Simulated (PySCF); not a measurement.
## Atomic calculation for F⁻

System: F⁻, configuration 1s2 2s2 2p6, multiplicity 1.
Method: unrestricted PBEsol, aug-cc-pwCVDZ, non-relativistic, point nucleus (PySCF).

## Input
```python
from pyscf import gto, scf, dft, mp, cc
import basis_set_exchange as bse
mol = gto.M(atom="F 0 0 0", charge=-1, spin=0, symmetry="D2h",
            basis=gto.basis.parse(bse.get_basis("aug-cc-pwCVDZ", elements=["F"], fmt="nwchem")))
mf = dft.UKS(mol, xc="PBEsol")
mf.irrep_nelec = {'Ag': (2, 2), 'B1u': (1, 1), 'B2u': (1, 1), 'B3u': (1, 1)}
mf.kernel()
```

The script is an equivalent of what the driver set up; the driver started from orbitals of its own, so the log can be shorter than this script's would be, and it computed the properties (radii, ⟨L²⟩, response) afterwards. It held the occupations shell by shell, which the script's counts by irreducible representation don't always enforce.

Hardware: 1 CPU thread, shared host.

## The program's output (extracts)
```
damping factor = 0
level_shift factor = 0
DIIS = <class 'pyscf.scf.diis.CDIIS'>
diis_start_cycle = 1
diis_space = 10
diis_damp = 0
SCF conv_tol = 1e-09
SCF conv_tol_grad = None
number electrons alpha = 5  beta = 5
XC functionals = PBEsol
    J. P. Perdew, A. Ruzsinszky, G. I. Csonka, O. A. Vydrov, G. E. Scuseria, L. A. Constantin, X. Zhou, and K. Burke.,  Phys. Rev. Lett. 100, 136406 (2008)
    J. P. Perdew, A. Ruzsinszky, G. I. Csonka, O. A. Vydrov, G. E. Scuseria, L. A. Constantin, X. Zhou, and K. Burke.,  Phys. Rev. Lett. 100, 136406 (2008)
cycle= 1 E= -99.4619547278261  delta_E= 0.00488  |g|= 0.216  |ddm|= 0.364
cycle= 2 E= -99.3843968310134  delta_E= 0.0776  |g|= 0.546  |ddm|= 0.654
cycle= 3 E= -99.4785817944615  delta_E= -0.0942  |g|= 0.0448  |ddm|= 0.439
cycle= 4 E= -99.4793636680469  delta_E= -0.000782  |g|= 0.00211  |ddm|= 0.0421
cycle= 5 E= -99.4793650983295  delta_E= -1.43e-06  |g|= 0.000237  |ddm|= 0.00156
cycle= 6 E= -99.4793651178202  delta_E= -1.95e-08  |g|= 4.08e-06  |ddm|= 0.000197
cycle= 7 E= -99.4793651178258  delta_E= -5.66e-12  |g|= 1.48e-08  |ddm|= 3.42e-06
converged SCF energy = -99.4793651178258  <S^2> = -1.3322676e-14  2S+1 = 1
```

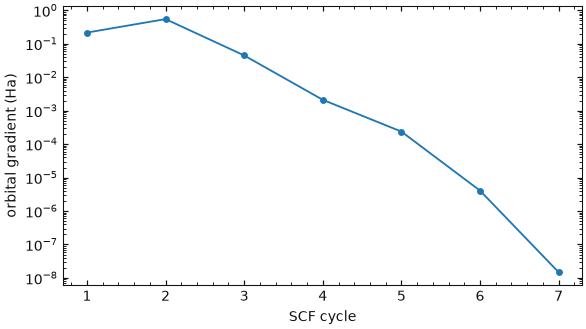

Fig. 1: Convergence: orbital gradient against the SCF cycle. The residual comes down, with one marked jump up, by a factor of about 3, at step 2. It goes from 0.22 to 1.5×10⁻⁸ in 7 steps.

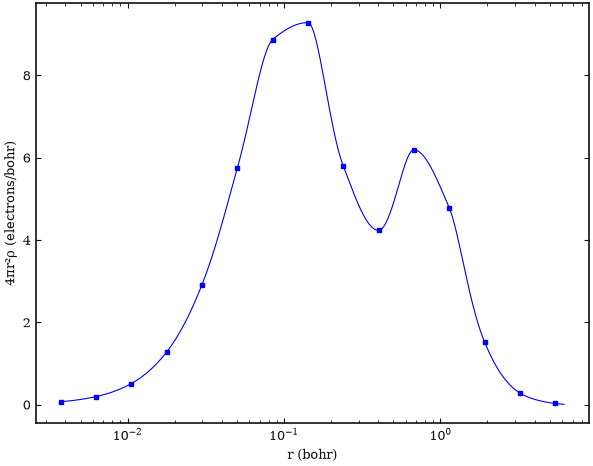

Fig. 2: Spherically averaged radial density 4πr²ρ of the mean field; markers are the stored points, which are sparse, and the line is a monotone interpolation between them. The largest stored value is 9.28 electrons/bohr at r = 0.14 bohr. Root-mean-square radii of the shells: 1s 0.205, 2s 1.15, 2p 1.59 bohr. That of 2p is set by the basis, since the level lies above zero.

## Summary

- outcome: converged; a filled orbital lies above zero
- total energy: −99.479365 hartree
- kinetic energy: 98.915905 hartree
- SCF iterations: 7
- CPU time: 0.62 s (integrals apart)

## Notes

The highest filled orbital (2p, 1.66 eV) lies above zero. That is common for anions, where the functional's self-interaction leaves the outer electrons unbound; only the finite basis holds them, so such levels depend on it.
